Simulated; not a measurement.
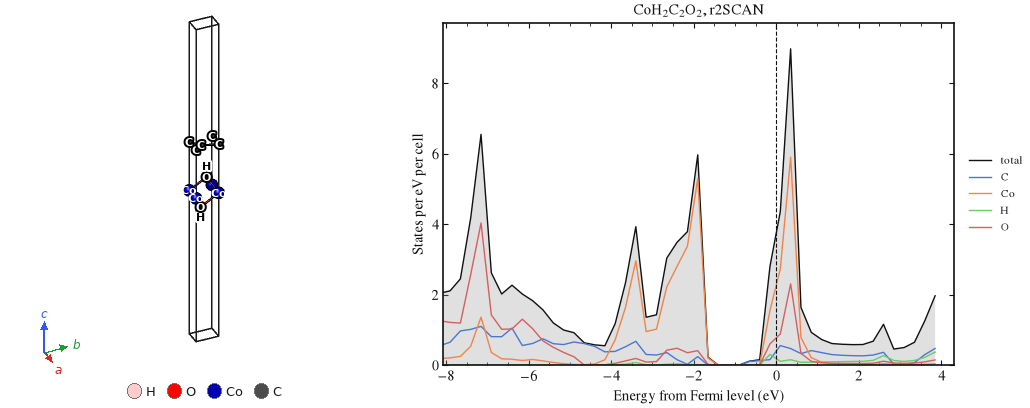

Write a caption that states what the plot shows.

Density of states of CoH₂C₂O₂, space group P3m1, 7 atoms in the cell, a structure borrowed from another compound, beside the structure. Method: DFT with r2SCAN, PAW plane waves, no spin polarisation, 14×14×2 k mesh, 500 eV cutoff. Energies are counted from the Fermi level. The partial curves are projected on Löwdin-orthogonalised atomic shells; they sum to less than the total at higher energies, where shells without a projector contribute.

It is a metal. The density of states at the Fermi level isn't well fixed here: it changes fast, and within 0.3 eV it runs from 1.2 to 8.1 per eV and cell. The tallest peak in the window is at 0.3 eV; by projected weight it is Co (65 %) and O (25 %).

The run has no spin polarisation, so a magnetic state may lie lower. The structure was built from a prototype or by substitution, so it need not be a known phase. The atoms aren't at rest in this cell (largest force 2.7 eV/Å), so the relaxed material can differ.

Time and hardware: the run behind this (7 atoms in its input) took 71 s on one thread (processor not recorded). The program was a development build.
